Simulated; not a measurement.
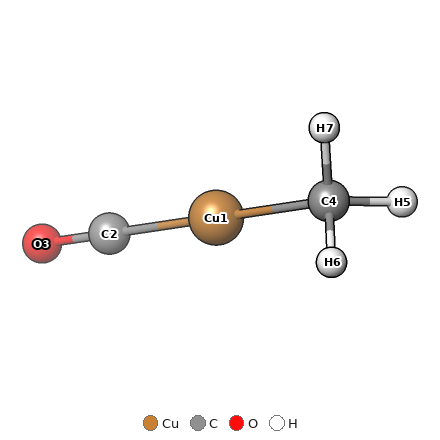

The system is Cu(CO)Me (C₂H₃CuO); the picture shows the reference structure. First axis: angle C2–Cu1–C4 (carried through 180). Second axis: change of the bonds Cu1–C2, Cu1–C4, all alike. Nothing is relaxed (all other coordinates rigid). The scan uses a 15 × 15 grid. Points are written as (first, second). All energies are given in kJ/mol relative to the lowest grid point. Method: RKS PBE-D4/def2-SVP.

Its coordinates:

```yaml
atoms:
  - { symbol: Cu, position_ang: [0.0039, -0.0014, 0.5872] }
  - { symbol: C, position_ang: [0.0119, -0.0037, 2.4076] }
  - { symbol: O, position_ang: [0.0158, -0.0046, 3.5562] }
  - { symbol: C, position_ang: [-0.0062, 0.0019, -1.3319] }
  - { symbol: H, position_ang: [-1.0421, -0.0209, -1.7342] }
  - { symbol: H, position_ang: [0.5287, -0.8809, -1.7441] }
  - { symbol: H, position_ang: [0.4881, 0.9096, -1.7408] }
```

Range: angle C2–Cu1–C4 (carried through 180) from 140.0 to 220.0°; change of the bonds Cu1–C2, Cu1–C4, all alike from −0.206 to 0.318 Å.

Q: What will the energy surface look like?

A: The lowest grid point is at (180.0°, 0.019 Å). No other kind of well shows on this grid. The highest grid point, (220.0°, −0.206 Å), lies 128 kJ/mol above the lowest. Round the minimum the two coordinates are nearly uncoupled.

```csv
"second ↓, first →",140.0,145.7,151.4,157.1,162.9,168.6,174.3,180.0,185.7,191.4,197.1,202.9,208.6,214.3,220.0
0.318,105,99,94,90,86,84,83,82,83,84,87,90,94,99,105
0.280,92,85,80,76,72,70,68,68,68,70,72,76,80,85,92
0.243,79,73,67,62,59,56,54,54,54,56,59,62,67,73,79
0.206,68,61,55,50,46,43,41,41,41,43,46,50,55,61,68
0.168,57,49,43,38,34,31,29,29,29,31,34,38,43,50,57
0.131,48,40,34,28,24,21,19,18,19,21,24,28,34,40,48
0.093,40,32,25,20,15,12,10,10,10,12,15,20,26,32,40
0.056,35,27,20,14,9,6,4,3,4,6,9,14,20,27,36
0.019,33,25,17,11,6,3,1,0,1,3,6,11,17,25,34
−0.019,35,26,18,12,6,3,1,0,1,3,7,12,18,26,35
−0.056,41,31,23,16,11,7,5,4,5,7,11,16,23,31,41
−0.093,51,41,33,26,21,17,14,14,14,17,21,26,33,42,52
−0.131,69,58,50,42,37,33,30,30,30,33,37,42,50,59,69
−0.168,93,82,73,66,60,56,54,53,54,56,60,66,73,83,93
−0.206,127,116,107,99,93,89,87,86,87,89,93,99,107,116,128
```

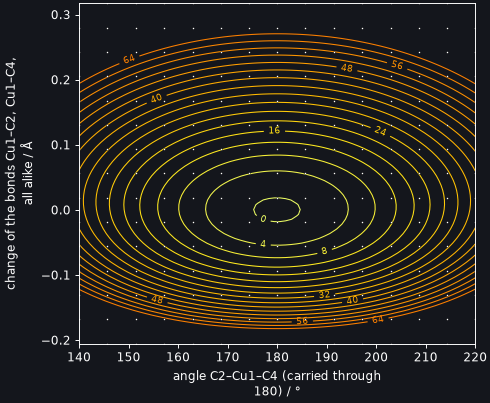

In the figure: contour lines labelled in kJ/mol (none above 64), dots at the grid points. Between grid points the surface is interpolated.

The whole map (225 points run) took 8.9 min on 1 thread of AMD EPYC 7R13 Processor (Zen 3), with other jobs on the host.
